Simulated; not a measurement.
# What other settings do to the phonons of SnH2 (model cell, started as CdI2 type), part 2 of 2

Wanted: the effect of changed and faulty phonon settings on SnH2 (model cell, started as CdI2 type).

DFT PBEsol, scalar-relativistic, plane waves, PAW.

So far, highest frequency on the path or at a solved wavevector (cm⁻¹): step 3 (response at finite wavevector) 856.

The structure was built from a prototype and need not be the compound's stable phase.

## Step 5: Test: a typed displacement of 0.08 Å

The change under test: a typed displacement of 0.08 Å. A short step drowns in force noise and a long one picks up anharmonic terms. Against the base run the input also has finite displacements, to which this key belongs, in place of linear response, in a 2×2×2 supercell and a 16×16×16 k mesh.

input.yaml reads:

```yaml
crystal:
  lattice:
    - [3.5965558943, 0.0, 0.0]
    - [-1.7982779471, 3.1147087706, 0.0]
    - [0.0, 0.0, 3.1406510309]
  atoms:
    - { symbol: Sn, position: [0.0, 0.0, 0.0] }
    - { symbol: H, position: [0.3333333333, 0.6666666667, 0.219013677] }
    - { symbol: H, position: [0.6666666667, 0.3333333333, 0.780986323] }
kpoints:
  mp_grid: { grid: [16, 16, 16] }
hamiltonian:
  xc: pbesol
scf:
  occupations: { method: methfessel_paxton, width: 0.2 }
output:
  eigenvalues: true
phonons:
  method: fd
  supercell: [2, 2, 2]
  temperatures: { t_max: 1000, t_step: 50 }
  qpath:
    path:
      - [[0.0, 0.0, 0.0], [0.5, 0.0, 0.0], [0.33333333, 0.33333333, 0.0], [0.0, 0.0, 0.0], [0.0, 0.0, 0.5], [0.5, 0.0, 0.5], [0.33333333, 0.33333333, 0.5], [0.0, 0.0, 0.5]]
      - [[0.5, 0.0, 0.5], [0.5, 0.0, 0.0]]
      - [[0.33333333, 0.33333333, 0.5], [0.33333333, 0.33333333, 0.0]]
    npoints: 10
  amplitude: 0.08
```

Launch:

```sh
$ dft run input.yaml --threads 4 --pin off --max-ram 7168MiB --backend cpu --events-out ev --progress --plain --runs-dir out
```

Numbers of over 12 decimals in the logs are rounded to 6 here.

What it wrote:

```text
Warning: phonons: the dynamical matrix that this run interpolates holds no multipole term above the dipole-dipole one, and a site of this crystal is no centre of inversion, so its interpolated transverse optical and acoustic branches and sound speeds can stay off near Gamma, and the density of states and the thermodynamics with them. What a run solves at a wave vector of phonons.qpoints, Gamma apart, where the deck admits one, is free of this, and under fd what a larger phonons.supercell samples
Engine: dft, aarch64-unknown-linux-gnu
Pseudopotentials: kind: paw
Pseudopotential: Sn, paw, valence charge 14, recommended cutoff 420 eV (normal), Sn.paw
Pseudopotential: H, paw, valence charge 1, recommended cutoff 420 eV (normal), H.paw
Functional definition: PBEsol
  exchange = pbesol_x
  correlation = pbesol_c
Crystal: 24 atoms, lattice volume = 281.458 Å³
Basis set: ecut = 420 eV, 5445 PW (Γ), exchange–correlation on 100×100×90 points (8 copies of the dense FFT grid, shifted against one another)
Bands: 77, of which v1, the nominal top of the filled ones, is band 64 counted from 1 (63 counted from 0)
Symmetry: 96 space group operations
k-points: 65 of 512
Non-local potential: Sn, projectors of the file, l = 0: 2, l = 1: 2, l = 2: 2, l = 3: 2
Non-local potential: H, projectors of the file, l = 0: 2, l = 1: 1
PAW form: soft (Blöchl's): semilocal exchange-correlation on the pseudo side does not see the compensation charge
PAW frozen core: Sn, regenerated for the run's functional, and the local potential with it (the file was generated under x = pbe(κ = 0.804, μ = 0.219515), c = pbe(β = 0.066725))
PAW one-centre angular grid: Sn, 590 points (default); XC on 64 Gauss nodes
PAW one-centre angular grid: H, 110 points (default); XC on 64 Gauss nodes
Initial density: handed on by an earlier stage of this run
Initial wavefunctions: those handed on with the density
Functional: x = pbesol(κ = 0.804, μ = 0.123457), c = pbesol(β = 0.046)
SCF iter   1: F=—  HF=-47838.392983 eV  |F-HF|=—  |Δ(HF+E_count)|=         —  Δρ=2.95e-7  dr2=1.46e-10  ethr=7.81e-12  ⟨swp⟩=3.0  Hψ=12950  notcnv=0
preconditioner: auto → Kerker (q_TF=auto, 2.393 Å⁻¹)  [metal: Δε(μ)=0.019 eV  Ē_g=17.710 eV  σ=0.200 eV  W_gap=0.08  n_scr=70 (ndim 8)  ℏωp=25.0 eV  f_vac=0.000  D(μ)=3.29/eV (n_scr^D=20)]
SCF iter   2: F=-47838.392983 eV  HF=-47838.392983 eV  |F-HF|=0.00e0  |Δ(HF+E_count)|=  5.82e-11  S|Δr|=    0.00e0  Δρ=1.08e-7  dr2=2.02e-11  ethr=1.00e-12  ⟨swp⟩=3.3  Hψ=13642  notcnv=0
SCF 1 converged in 2 iterations: F = -47838.392983 eV  dr2 = 2.02e-11
[...]
Bands: 12, of which v1, the nominal top of the filled ones, is band 8 counted from 1 (7 counted from 0)
Symmetry: 12 space group operations
k-points: 417 of 4096
[...]
eigensolver tolerance schedule: the retry pair's looser diagonalisation over-reported the residual by 257023.37 of it (diagonalisation noise at an unbounded share of the residual, at the tolerance the schedule requests for it); recorded, not acted on — ethr = c·dr2/N_el stays at c = 1.0e-1
[...]
SCF 2 converged in 2 iterations: F = -5979.799123 eV  dr2 = 7.42e-11
[...]
phonons: the bands overlap, so this run is a metal and interpolates without the dipole-dipole term. If the crystal is really an insulator or semiconductor, its LO-TO splitting is missing
Symmetry: 2 space group operations
k-points: 150 of 512 (time reversal used)
[...]
SCF 3 converged in 9 iterations: F = -47838.380924 eV  dr2 = 2.82e-11
[...]
SCF 4 converged in 9 iterations: F = -47838.388867 eV  dr2 = 2.45e-11
[...]
SCF 5 converged in 8 iterations: F = -47838.388336 eV  dr2 = 1.05e-11
[...]
the harmonic batch is solved at displacements of 0.04 Å and a dr2 threshold of 1.0e-9 eV too, to whose constants those of the typed 0.08 Å and 1.0e-9 eV are held (scf.occupations.method, Limitations)
[...]
SCF 6 converged in 2 iterations: F = -47838.392983 eV  dr2 = 2.02e-11
[...]
```

It took 4 min on 4 threads of Arm Neoverse V2, shared host; peak memory 2.7 GiB.

The run was cut off at its time limit.

The program's message: “Warning: rende”

## Step 6: Test: Methfessel-Paxton smearing 0.05 eV

The change under test: Methfessel-Paxton smearing 0.05 eV. Smearing changes how the states near the Fermi level or the gap screen a displacement. Against the base run the input also has a 2×2×2 q mesh and a 16×16×16 k mesh.

Edit input.yaml of step 5 so:

```diff
@@ -14,3 +14,3 @@
 scf:
-  occupations: { method: methfessel_paxton, width: 0.2 }
+  occupations: { method: methfessel_paxton, width: 0.05 }
 output:
@@ -18,4 +18,4 @@
 phonons:
-  method: fd
-  supercell: [2, 2, 2]
+  method: dfpt
+  qmesh: [2, 2, 2]
   temperatures: { t_max: 1000, t_step: 50 }
@@ -27,2 +27 @@
     npoints: 10
-  amplitude: 0.08
```

What it wrote:

```text
[...]
Crystal: 3 atoms, lattice volume = 35.182 Å³
Basis set: ecut = 420 eV, 659 PW (Γ), exchange–correlation on 50×50×48 points (8 copies of the dense FFT grid, shifted against one another)
Bands: 12, of which v1, the nominal top of the filled ones, is band 8 counted from 1 (7 counted from 0)
Symmetry: 12 space group operations
k-points: 417 of 4096
[...]
SCF iter   1: F=—  HF=-5979.805604 eV  |F-HF|=—  |Δ(HF+E_count)|=         —  Δρ=7.48e-3  dr2=1.63e-2  ethr=1.77e-3  ⟨swp⟩=5.6  Hψ=28950  notcnv=0
[...]
SCF iter   7: F=-5979.798756 eV  HF=-5979.798756 eV  |F-HF|=0.00e0  |Δ(HF+E_count)|=  1.57e-10  S|Δr|=    0.00e0  Δρ=7.02e-8  dr2=1.12e-12  ethr=1.00e-12  ⟨swp⟩=6.6  Hψ=20659  notcnv=0
SCF 1 converged in 7 iterations: F = -5979.798756 eV  dr2 = 1.12e-12
[...]
SCF iter   4: F=-5979.798756 eV  HF=-5979.798756 eV  |F-HF|=4.55e-12  |Δ(HF+E_count)|=  9.09e-12  S|Δr|=    0.00e0  Δρ=4.54e-8  dr2=7.48e-13  ethr=1.00e-12  ⟨swp⟩=2.7  Hψ=13813  notcnv=0
SCF 2 converged in 4 iterations: F = -5979.798756 eV  dr2 = 7.48e-13
[...]
SCF converged after 7 iterations
[...]
Free energy (F): -5979.798756 eV
[...]
Internal energy: -5979.798797 eV  (E = F + TS)
E sigma→0 (E₀):  -5979.798766 eV
Entropy (-TS):   0.000041 eV (0.014 meV/atom)
Fermi energy:    8.346414 eV
[...]
--- Band table (eV; the first three rows and the last of 417) ---
  k-point 0: bands = [... 4 lower, -12.9426, -3.2819, 7.5555, 11.8185, 12.2069, 12.2069, 14.6595, 16.1721]
  k-point 1: bands = [... 4 lower, -12.9459, -3.2260, 7.4219, 11.8318, 12.2686, 12.2686, 13.8582, 16.5523]
  k-point 2: bands = [... 4 lower, -12.9555, -3.0590, 7.0044, 11.8401, 12.4506, 12.4506, 12.9681, 16.6992]
  k-point 416: bands = [... 4 lower, -12.8653, 3.6470, 4.4174, 4.5619, 6.6830, 10.0345, 10.3455, 19.3896]
[...]
ASR residual: 4.419e-5 → 0.000e0 eV/Å²; symmetrization residual: 2.994e-7 eV/Å²
  ASR residual per site (eV/Å²): 4.42e-5 1.94e-5 1.94e-5
  Γ frequencies (cm⁻¹): -291.35 -291.35 0.00 0.00 0.00 448.20 763.26 788.75 788.75
--- Phonons (arbitrary-q DFPT): 4 irreducible q on the 2×2×2 mesh ---
[...]
interpolated dispersion: 93 rows × 9 modes
[...]
```

It took 2.5 min on 4 threads; peak memory 1.4 GiB.

Numbers from this step:

```
sum-rule residual before enforcement                    : 4.42e-5 eV/Å²
lowest frequency on the path                            : -345.7 cm⁻¹
highest frequency on the path or at a solved wavevector : 813.2 cm⁻¹
highest optical mode at the zone centre (no LO-TO term) : 788.8 cm⁻¹
lowest optical zone-centre mode                         : -291.4 cm⁻¹
lowest mode on the q mesh (acoustic modes at Γ apart)   : -345.7 cm⁻¹
```

Frequencies (cm⁻¹) solved at each irreducible wavevector; negative means imaginary. Frequencies by wavevector, by row:

| q in reciprocal lattice units | star | mode 1 | mode 2 | mode 3 | mode 4 | mode 5 | mode 6 | mode 7 | mode 8 | mode 9 |
| --- | --- | --- | --- | --- | --- | --- | --- | --- | --- | --- |
| 0 0 0 | 1 | -291.4 | -291.4 | 0 | 0 | 0 | 448.2 | 763.3 | 788.8 | 788.8 |
| 0 0 -0.5 | 1 | -53.6 | -53.6 | 124 | 356.2 | 356.2 | 686.3 | 761.9 | 813.2 | 813.2 |
| 0 -0.5 0 | 3 | -345.7 | 26.5 | 40.3 | 206.9 | 518.6 | 668.2 | 676.5 | 738 | 761.3 |
| 0 -0.5 -0.5 | 3 | -202.4 | -28 | 129.3 | 218.6 | 483.9 | 644.6 | 706.4 | 715.8 | 794.4 |

Patterns of degenerate modes are one choice out of their space. The modes at Γ (shares of kinetic energy by element, %) (negative means imaginary):

| mode | frequency (cm⁻¹) | symmetry | Sn % | H % |
| --- | --- | --- | --- | --- |
| 1 | -291.4 | Eu | 2 | 98 |
| 2 | -291.4 | Eu | 2 | 98 |
| 3 | 0.0 | acoustic | 98 | 2 |
| 4 | 0.0 | acoustic | 98 | 2 |
| 5 | 0.0 | acoustic | 98 | 2 |
| 6 | 448.2 | A2u | 2 | 98 |
| 7 | 763.3 | A1g | 0 | 100 |
| 8 | 788.8 | Eg | 0 | 100 |
| 9 | 788.8 | Eg | 0 | 100 |

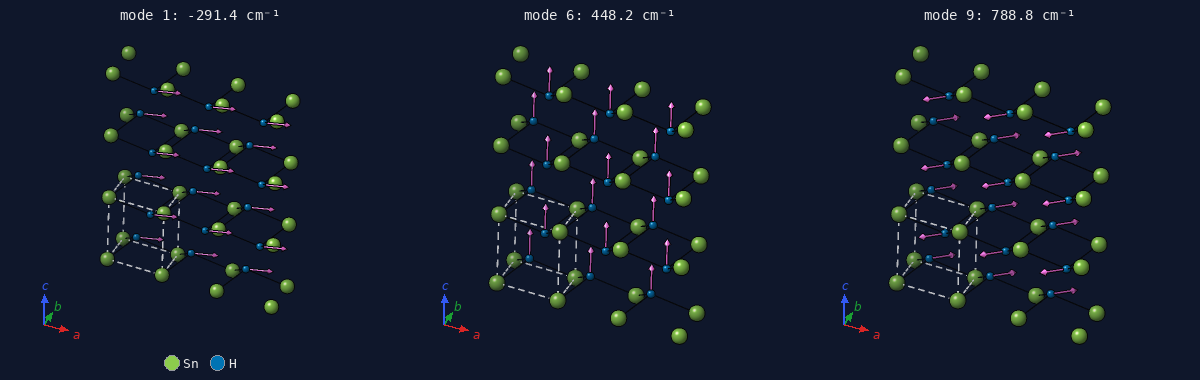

Displacement patterns of modes 1, 6 and 9 at Γ; arrows are exaggerated. Bonds to atoms that aren't drawn are left out. 3×1×3 cells are drawn. Some periodic images of atoms are drawn too.

With Methfessel-Paxton smearing 0.05 eV the modes at Γ move by up to 26.4 cm⁻¹.

## Step 7: Summary of results

| Property | Result |
| --- | --- |
| highest optical mode at the zone centre (no LO-TO term), base | 815 cm⁻¹ |
| lowest optical zone-centre mode, base | -281 cm⁻¹ |
| highest optical mode at the zone centre (no LO-TO term), Methfessel-Paxton smearing 0.05 eV | 789 cm⁻¹ |
| lowest optical zone-centre mode, Methfessel-Paxton smearing 0.05 eV | -291 cm⁻¹ |

**Reading.** With finite displacements in the unit cell alone the run was refused at the start: finite displacements without a supercell. With a typed displacement of 0.08 Å the run was stopped at its time limit after 240 s, which says nothing on the setting. With Methfessel-Paxton smearing 0.05 eV the modes at Γ move by up to 26.4 cm⁻¹. The base run itself has imaginary modes: it ran to its end, but the structure is not a minimum. With no gap, or one that is small against the smearing, the frequencies hang on the k mesh and the smearing, most of all near Kohn anomalies. Spin-orbit coupling is left out, which can matter for the heavy elements here. A phonon run warned that its eigensolver left some bands unconverged in a pass. The starting cell was built on a prototype and not taken from a measurement, so the phase need not exist. These are harmonic frequencies at zero temperature: anharmonic shifts, linewidths and thermal expansion are left out.

[Logs are printed without paths, hosts, clocks, repeated set-up lines and the standing remarks that a program may print on its own settings, such as how far it seeks lower states.]

[Hosts, paths, dates, database ids (printed as entryN), source tags and the programs' standing remarks are cut or masked in the printed files.]
